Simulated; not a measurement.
# 8 CF4 in a periodic box: molecular dynamics, part 3 of 3

Aim: see how the packed molecules move, order and perhaps react. The start is relaxed first. Runs: 180 steps of 1 fs under a Langevin thermostat at 500 K; 270 steps of 1 fs at constant energy, with velocities drawn for 500 K. The molecules were packed at random to 1.606 g/cm³.

DFT PBE+D3(BJ), plane waves, PAW, scalar-relativistic, no spin polarisation.

## (8) Run 2

270 steps of 1 fs at constant energy, with velocities drawn for 500 K, starting from the last frame of an earlier run, with new velocities.

Contents of input.yaml:

```yaml
accuracy: low
crystal:
  lattice:
    - [8.995883, 0.0, 0.0]
    - [0.0, 8.995883, 0.0]
    - [0.0, 0.0, 8.995883]
  atoms:
    - { symbol: C, position: [0.19692797, 0.23846806, 0.87633315] }
    - { symbol: F, position: [0.1981737, 0.35739439, 0.78918001] }
    - { symbol: F, position: [0.28919746, 0.25756444, 0.986456] }
    - { symbol: F, position: [0.0642598, 0.20684568, 0.93000889] }
    - { symbol: F, position: [0.25032129, 0.12652285, 0.78644532] }
    - { symbol: C, position: [0.53894692, 0.73179648, 0.7165126] }
    - { symbol: F, position: [0.58604944, 0.85314931, 0.63752362] }
    - { symbol: F, position: [0.62281883, 0.70607318, 0.83085295] }
    - { symbol: F, position: [0.40213642, 0.75722209, 0.76791619] }
    - { symbol: F, position: [0.53753554, 0.61847971, 0.62451475] }
    - { symbol: C, position: [0.77344959, 0.90231691, 0.19804203] }
    - { symbol: F, position: [0.69682873, 0.98329509, 0.2890581] }
    - { symbol: F, position: [0.87921192, 0.81324681, 0.27136071] }
    - { symbol: F, position: [0.68051348, 0.79635824, 0.13803104] }
    - { symbol: F, position: [0.84206383, 0.98369846, 0.10118053] }
    - { symbol: C, position: [0.97372153, 0.72093072, 0.63506346] }
    - { symbol: F, position: [0.86152135, 0.79162575, 0.58669603] }
    - { symbol: F, position: [1.05436464, 0.81063666, 0.71344676] }
    - { symbol: F, position: [0.92248126, 0.60405567, 0.70007203] }
    - { symbol: F, position: [1.06734885, 0.65909265, 0.51835984] }
    - { symbol: C, position: [0.3059913, 0.93875739, 0.33341067] }
    - { symbol: F, position: [0.35631155, 1.00542074, 0.20198379] }
    - { symbol: F, position: [0.34901308, 0.80337773, 0.34432247] }
    - { symbol: F, position: [0.3528014, 1.01785097, 0.45133826] }
    - { symbol: F, position: [0.15790307, 0.93386804, 0.32018435] }
    - { symbol: C, position: [0.49501153, 0.37430734, 0.35795315] }
    - { symbol: F, position: [0.37628807, 0.45333585, 0.35502477] }
    - { symbol: F, position: [0.49417584, 0.29960519, 0.23335595] }
    - { symbol: F, position: [0.6188647, 0.46178399, 0.35609237] }
    - { symbol: F, position: [0.4977521, 0.28841286, 0.47065199] }
    - { symbol: C, position: [0.65064535, 0.20898801, 0.85323251] }
    - { symbol: F, position: [0.71738665, 0.28208996, 0.9704896] }
    - { symbol: F, position: [0.57713729, 0.09464963, 0.91807399] }
    - { symbol: F, position: [0.56641689, 0.29789534, 0.77132296] }
    - { symbol: F, position: [0.74946392, 0.1643523, 0.75636292] }
    - { symbol: C, position: [0.00215552, 0.26141735, 0.3206997] }
    - { symbol: F, position: [-0.07980438, 0.36563548, 0.26174854] }
    - { symbol: F, position: [0.09254728, 0.20269573, 0.21282683] }
    - { symbol: F, position: [0.08003057, 0.31291889, 0.43751154] }
    - { symbol: F, position: [-0.08274755, 0.1419152, 0.37173491] }
basis:
  ecutwfc: 420.0
kpoints:
  mp_grid: { grid: [1, 1, 1] }
hamiltonian:
  xc: pbe
  dispersion: d3bj
scf:
  occupations: { method: fermi_dirac, width: 0.05 }
  lower_state_search: "off"
md:
  timestep: 1
  n_steps: 270
  ensemble: nve
  temperature: 500.0
  initial_velocities: maxwell_boltzmann
  seed: 353398
```

The run is started by

```console
$ dft run input.yaml --threads 2 --pin off --max-ram 5120MiB --backend cpu --events-out ev --progress --plain --runs-dir out
```

The log of the run, shortened:

```text
Warning: md: disabling space-group detection — thermal motion breaks the input geometry's symmetry, so no spatial operation reduces the k-mesh or symmetrises the density; time reversal is kept, so that k and −k are solved as one point where they differ and the mesh holds both, and exact [...]
Warning: RAYON_NUM_THREADS=2 ignored (pool sized by the plan → 2); use --threads N
[...]
Pseudopotentials: kind: paw
Pseudopotential: C, paw, valence charge 4, recommended cutoff 420 eV (normal), C.paw
Pseudopotential: F, paw, valence charge 7, recommended cutoff 420 eV (normal), F.paw
Functional definition: PBE
[...]
Symmetry: 1 space group operations
k-points: 1
[...]
SCF iter   1: F=—  HF=-27860.881053 eV  |F-HF|=—  |Δ(HF+E_count)|=         —  Δρ=3.02e-3  dr2=4.80e-2  ethr=1.77e-3  ⟨swp⟩=6.0  Hψ=623  notcnv=0  defer=29
[...]
md step     0: t =     0.00 fs  T =   500.0 K  F+E_penalty+E_count = -27860.88217181 eV  E_kin = 2.520570 eV  conserved = -27858.36160183 eV  (8 SCF iters)
[...]
md step     5: t =     5.00 fs  T =   510.0 K  F+E_penalty+E_count = -27860.93151152 eV  E_kin = 2.571056 eV  conserved = -27858.36045523 eV  (4 SCF iters)
md step     6: t =     6.00 fs  T =   528.3 K  F+E_penalty+E_count = -27861.02546705 eV  E_kin = 2.663102 eV  conserved = -27858.36236521 eV  (4 SCF iters)
```

## (9) More of the same log: dynamics from the last frame of the run before

Output, continued, shortened:

```text
md step     7: t =     7.00 fs  T =   544.4 K  F+E_penalty+E_count = -27861.10886622 eV  E_kin = 2.744439 eV  conserved = -27858.36442761 eV  (4 SCF iters)
[...]
md step    21: t =    21.00 fs  T =   511.7 K  F+E_penalty+E_count = -27860.94307714 eV  E_kin = 2.579493 eV  conserved = -27858.36358446 eV  (4 SCF iters)
[...]
  atom   4  F     -0.30728958    -1.27571176    -0.11403301
  atom   5  F     -1.69279758    -0.49049447    -0.09184099
  atom   6  C      0.79417431    -1.28875589    -0.10072788
  atom   7  F      0.09788523     0.56336286    -0.72079939
  atom   8  F      0.45957787     0.28467078     0.56244300
[...]
--- MD trajectory: 270 steps, t = 0.0 → 270.0 fs ---
  final state: T = 456.5 K   F+E_penalty+E_count = -27860.66286937 eV   E_kin = 2.301415 eV
  conserved energy: peak-to-peak 8.650e-3 eV (2.163e-4 eV/atom) over 270.0 fs
```

Run time: 22 min. Hardware: 2 threads of Arm Neoverse N1, shared host; peak memory 0.75 GiB.

## (10) Frames and traces

One step in 14; energies are changes from step 0; msd is the mean square displacement from the start, the centre of mass held:

```csv
time (fs),T (K),potential energy change (meV/atom),total energy change (meV/atom),msd F (Å²),msd C (Å²)
0.0,500,0.0,0.00,0.000,0.000
14.0,428,9.1,0.10,0.011,0.011
28.0,475,3.2,0.05,0.030,0.010
42.0,441,7.6,0.06,0.053,0.029
56.0,524,-3.1,-0.01,0.081,0.043
70.0,473,3.4,-0.01,0.119,0.067
84.0,506,-0.8,-0.03,0.162,0.096
98.0,458,5.3,-0.03,0.217,0.130
112.0,531,-4.0,-0.05,0.268,0.163
126.0,434,8.3,-0.05,0.327,0.192
140.0,478,2.7,0.00,0.380,0.232
154.0,451,6.1,-0.02,0.425,0.261
168.0,511,-1.4,-0.02,0.479,0.297
182.0,422,9.9,0.03,0.550,0.306
196.0,514,-1.8,-0.02,0.602,0.356
210.0,459,5.2,0.01,0.667,0.375
224.0,505,-0.6,0.00,0.713,0.426
238.0,424,9.7,0.06,0.777,0.410
252.0,504,-0.5,0.00,0.849,0.481
266.0,446,6.8,0.03,0.909,0.491
270.0,457,5.5,0.00,0.919,0.529
```

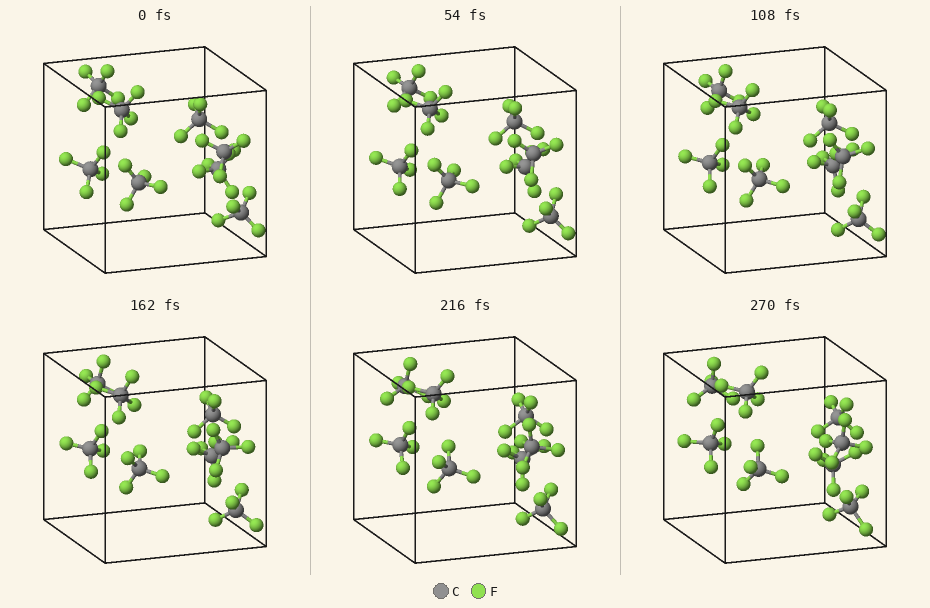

Six frames of the run, seen slightly off an axis. Each atom of the cell is drawn once. Atoms are followed across the cell's faces. Sticks are the contacts of the first frame, kept unless stretched by 40 %.

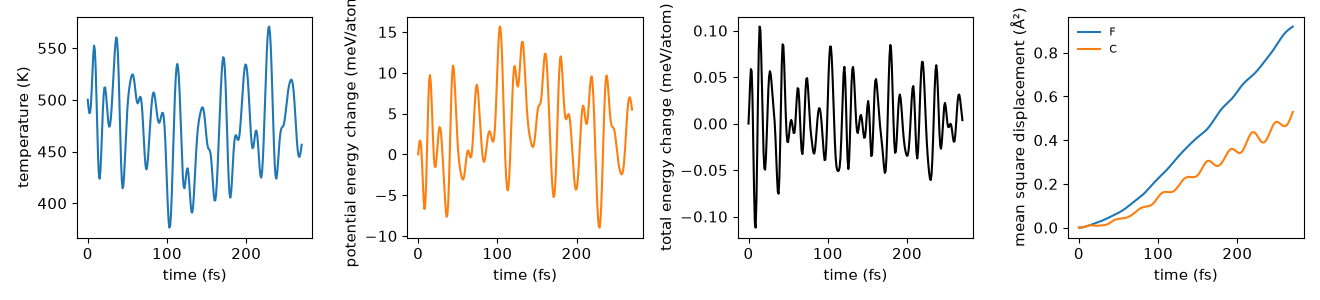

Time series of the run, each on its own scale.

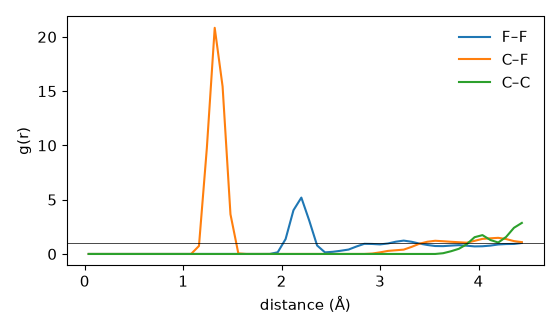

Pair distribution functions over the second half of the run, in bins of 0.08 Å, lightly smoothed, out to 4.5 Å.

First peaks of g(r) (not always the tallest), and, where a minimum follows, the mean number of second-named atoms round a first-named one up to the next minimum:

```csv
pair,peak (Å),height,minimum (Å),neighbours
F–F,2.20,5.2,2.44,3.0
C–F,1.32,20.8,1.64,4.0
```

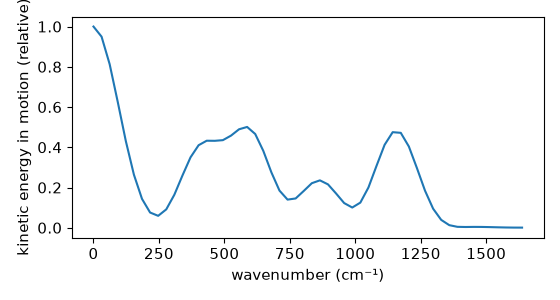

Power spectrum of the mass-weighted velocities; a run of 270 fs resolves no finer than about 250 cm⁻¹.

## (11) Snapshots as a file

Positions (Å) and forces (eV/Å):

```xyz
40
Lattice="8.996 0.000 0.000 0.000 8.996 0.000 0.000 0.000 8.996" Properties=species:S:1:pos:R:3:forces:R:3 pbc="T T T" time_fs=135.0 T=423 dE=0.3896
C     1.732    2.233    7.517   -0.679   -1.357    1.276
F     1.859    3.398    6.871    0.812   -1.538    0.431
F     2.264    2.337    8.815   -0.964    0.181   -2.056
F     0.429    1.887    7.532   -0.402    1.162    0.900
F     2.244    1.127    6.954    1.412    1.057   -0.481
C     5.063    7.157    6.206   -0.623   -0.822    0.331
F     5.377    8.276    5.590    0.080    0.206   -0.398
F     5.987    6.903    7.153   -0.729    0.029   -0.417
F     3.817    7.295    6.764    1.151   -0.264   -0.270
F     5.031    6.117    5.332    0.160    0.685    0.716
C     6.736    7.978    1.326   -1.087    1.684    2.452
F     5.854    8.584    2.281    0.679   -0.467   -1.695
F     7.687    7.494    2.088    0.680   -1.166   -0.077
F     6.067    7.101    0.628   -0.050   -0.543    0.152
F     7.258    8.902    0.545   -0.059    0.321   -0.399
C     9.385    6.166    5.639   -0.963    2.227   -0.614
F     7.999    6.255    5.488    1.882    0.025    0.303
F     9.910    7.466    5.827   -1.085   -2.033    0.338
F     9.677    5.377    6.634   -0.244    0.456    0.746
F     9.904    5.695    4.537    0.041   -0.367   -0.625
C     2.708    8.072    3.259   -2.743   -0.945    0.178
F     3.067    8.225    2.031    0.273   -0.115   -1.825
F     3.182    6.897    3.724   -0.723    0.738   -0.202
F     3.108    9.067    3.957    0.956    1.372    1.576
F     1.266    8.137    3.313    2.117   -0.678   -0.305
C     4.481    3.383    3.438   -1.671    0.325   -0.618
F     3.315    3.981    4.010    2.130   -1.257   -1.253
F     4.135    2.734    2.239    0.392    1.206    1.993
F     5.384    4.333    3.198   -0.608   -0.263   -0.164
F     4.985    2.505    4.282   -0.269   -0.073   -0.051
C     5.705    1.837    7.768   -1.705   -0.607   -1.184
F     6.256    2.256    8.846    0.869    0.914    1.489
F     4.742    0.933    8.061    0.855   -0.562   -0.067
F     4.963    2.861    7.208    1.647   -0.506   -0.405
F     6.684    1.269    6.987   -1.540    1.053    0.223
C    -0.193    2.379    3.260    1.924    1.736    0.035
F    -1.006    3.354    2.873   -0.119    0.607   -0.237
F     0.751    2.196    2.300   -1.067   -0.865   -0.236
F     0.546    2.757    4.319   -0.374    0.266    0.649
F    -0.928    1.376    3.599   -0.359   -1.823   -0.210
40
Lattice="8.996 0.000 0.000 0.000 8.996 0.000 0.000 0.000 8.996" Properties=species:S:1:pos:R:3:forces:R:3 pbc="T T T" time_fs=270.0 T=457 dE=0.2193
C     1.595    1.843    7.326    1.492    0.496    0.074
F     2.381    2.721    6.755    0.689    1.635   -1.046
F     1.900    1.835    8.602   -0.218   -0.439    1.690
F     0.344    2.276    7.191   -0.307   -1.276   -0.114
F     1.997    0.671    6.800   -1.693   -0.490   -0.092
C     5.236    7.510    5.995    0.794   -1.289   -0.101
F     5.388    8.477    5.120    0.098    0.563   -0.721
F     6.161    7.608    6.936    0.460    0.285    0.562
F     4.046    7.546    6.517   -1.377    0.270    0.644
F     5.397    6.299    5.414    0.020    0.112   -0.433
C     6.641    7.646    1.534    3.299    0.669   -2.343
F     5.929    8.568    2.065   -0.468    1.159    1.561
F     7.577    7.070    2.355   -1.054    0.952   -0.513
F     5.902    6.751    1.007   -1.409   -2.131   -0.498
F     7.327    8.253    0.411   -0.275   -0.654    1.865
C     9.601    6.041    5.922    1.230    0.345    0.439
F     8.400    5.607    5.750   -2.406    0.021    0.600
F     9.736    7.318    5.582   -0.057    0.266   -1.132
F     9.955    6.075    7.246    0.028   -1.393   -0.833
F    10.307    5.209    5.114    1.169    0.850    0.980
C     2.540    8.230    2.674    2.071   -1.593    1.235
F     3.140    8.038    1.479   -0.304    0.988    0.401
F     2.884    7.129    3.425    0.477    0.526    0.033
F     2.937    9.343    3.333    0.087   -0.630   -0.898
F     1.270    8.195    2.591   -2.396    0.598   -0.799
C     4.442    3.354    3.423   -0.553   -0.665    1.595
F     3.630    3.601    4.434   -0.931   -0.142    1.334
F     3.772    2.768    2.483   -0.750   -1.085   -1.695
F     4.848    4.504    3.016    1.789    1.820   -1.076
F     5.412    2.541    3.866    0.344    0.199   -0.261
C     5.692    2.232    8.034   -0.806   -0.823    0.561
F     6.169    2.858    9.139   -0.272   -0.953   -0.343
F     4.974    1.086    8.301   -0.295    1.295    0.934
F     4.980    3.101    7.362   -1.030    0.688   -0.157
F     6.620    1.794    7.256    2.469   -0.149   -0.947
C    -0.366    2.507    3.635    0.489   -2.945   -1.526
F    -1.078    3.556    3.312   -0.215    0.246    0.409
F     0.480    2.212    2.598    0.246    0.948    0.673
F     0.300    2.652    4.778   -0.552    0.134   -0.892
F    -1.126    1.332    3.667    0.115    1.591    0.832
```

Reading of run 2. The temperature starts at 500 K and averages 475 K in the second half, where it ranges from 403 to 571 K. The total energy strays from its start by at most 0.11 meV/atom, 0.2 % of the mean kinetic energy, which is good for a step of 1 fs. Over the second half F atoms stand 0.8 Å (root mean square) from where they began, and the farthest move is 2.0 Å.

## (12) Results

This closing draws on all 3 parts.

| quantity | value |
| --- | --- |
| relaxation of the start | 7 moves, 1.558 eV lower |
| run 1: length | 180 steps of 1 fs |
| run 1: temperature, first and last step | 488 and 494 K |
| run 1: temperature, second half | mean 515 K, from 421 to 607 K |
| run 1: potential energy, second half | +43 meV/atom from this run's first step |
| run 1: mean square displacement, second half | F 0.311, C 0.123 Å² |
| run 2: length | 270 steps of 1 fs |
| run 2: temperature, first and last step | 500 and 457 K |
| run 2: temperature, second half | mean 475 K, from 403 to 571 K |
| run 2: potential energy, second half | +3 meV/atom from this run's first step |
| run 2: largest change of the total energy | 0.11 meV/atom |
| run 2: mean square displacement, second half | F 0.633, C 0.362 Å² |

In words: Mean temperatures of the second halves: 515 K, 475 K. In the last run: over the second half F atoms stand 0.8 Å (root mean square) from where they began, and the farthest move is 2.0 Å. Averages from a run of 270 fs with 40 atoms are rough. Accuracy level and mesh were kept low to afford the steps.
